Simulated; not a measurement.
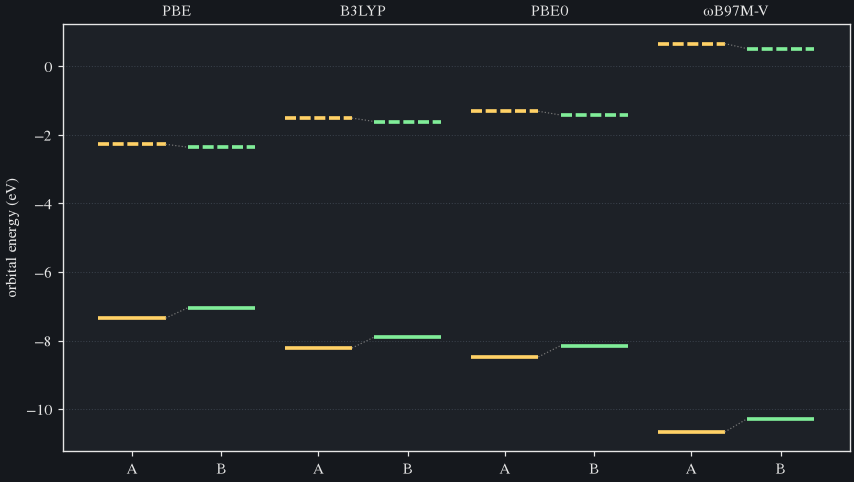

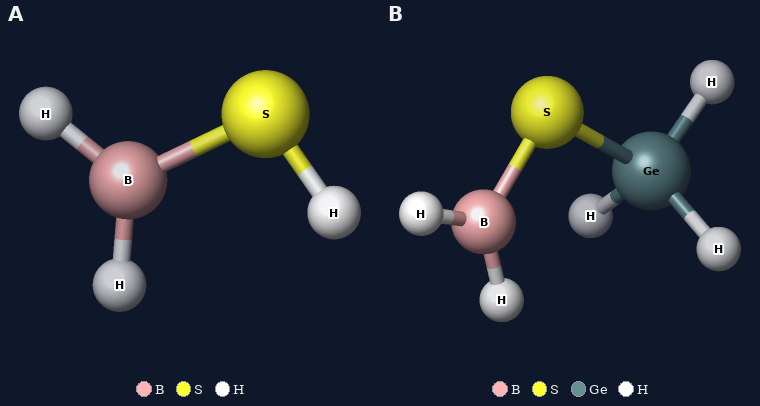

One change: A, BH₃S (SMILES BS), becomes B, BGeH₅S (SMILES B[S][GeH3]). H on S is replaced by GeH₃. HOMO (solid) and LUMO (dashed) computed in def2-TZVPP at PBE0-D4/def2-TZVP geometries, both minima by their frequencies, gas phase. Empty levels above zero depend strongly on the basis.

> What does the change do to HOMO and LUMO?

PBE: the HOMO rises by 0.31 eV, the LUMO falls by 0.09 eV, and the separation goes from 5.07 to 4.68 eV. B3LYP: the HOMO rises by 0.32 eV, the LUMO falls by 0.10 eV, and the separation goes from 6.71 to 6.29 eV. PBE0: the HOMO rises by 0.33 eV, the LUMO falls by 0.11 eV, and the separation goes from 7.17 to 6.72 eV. ωB97M-V: the HOMO rises by 0.39 eV, the LUMO falls by 0.15 eV, and the separation goes from 11.33 to 10.80 eV.

> Do the functionals agree on the effect?

They agree on the direction for both levels; the HOMO shift lies between 0.31 and 0.39 eV and the LUMO shift between −0.15 and −0.09 eV, while the separations themselves differ by up to 6.3 eV between functionals.
